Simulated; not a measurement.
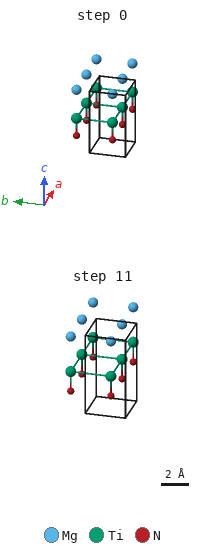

The structure of solid MgTiN (a generated structure, set up in P4mm) (coarse preliminary run) before (top) and after (bottom) a relaxation, at one scale.

The picture is a ball-and-stick view of the cell of the calculation, repeated 3 × 2 × 1 with one cell outlined, seen from a free direction.

Method: DFT PBE, scalar-relativistic, plane waves, PAW.

Input file:
```yaml
crystal:
  lattice:
    - [2.83941143, 0.0, 0.0]
    - [0.0, 2.83941143, 0.0]
    - [0.0, 0.0, 5.18635075]
  atoms:
    - { symbol: Mg, position: [0.5, 0.5, 0.86576663] }
    - { symbol: Ti, position: [0.5, 0.5, 0.40304144], spin: 1.0 }
    - { symbol: "N", position: [0.5, 0.5, 0.12423412] }
basis:
  ecutwfc: 420
kpoints:
  mp_grid: { grid: [6, 6, 4] }
hamiltonian:
  xc: pbe
scf:
  occupations: { method: gaussian, width: 0.1 }
  lower_state_search: "off"
output:
  forces: true
  stress: true
  eigenvalues: true
  populations: true
magnetization:
  spin_polarized: true
relax:
  adjacent_minimum: "off"
  f_tol: 0.04
  max_steps: 70
  cell: { stress_tol: 0.4 }
```

Command:
```bash
dft run input.yaml --threads 1 --pin off --max-ram 2560MiB --backend cpu --events-out ev --progress --plain --runs-dir out
```

### What changed between the two?

N3 moves most relative to the cell: 0.15 Å along +c. Largest moves by element: N 0.15 Å, Mg 0.12 Å, Ti 0.03 Å. The drawn cell changes as follows: a = b 2.839 → 3.174 Å (+11.8 %), c 5.186 → 6.539 Å (+26.1 %); the volume changes by +57.6 %. Near-neighbour distances that change, for instance: Mg1–Ti2 2.786 → 3.602 Å, Mg1–N3 1.341 → 1.955 Å, Mg1–Ti2 (another image) 2.400 → 2.936 Å, Ti2–Ti2 2.839 → 3.174 Å. The space group stays P4mm (No. 99). After 9 accepted moves (11 points after the start) the energy has fallen by 2831 meV per atom. The largest force component goes from 31 to 0.03 eV/Å. The pressure goes from 96.91 to 0.05 GPa. At 2 points the geometry stayed and the basis and grid were re-selected for the new cell (energy shift of 62.3 meV per atom at most each time). The program noted that the starting moments weren't kept. The run may lie on a higher electronic state than the lowest, so the end point isn't shown to be the ground-state structure.

Time and hardware: the PBE cell relaxation behind this (3 atoms in its input) took 3.5 min of wall time on one thread of Intel Xeon at 2.5 GHz (Skylake/Cascade Lake), with a peak memory of 0.43 GiB. The host was shared, and the program was a development build.
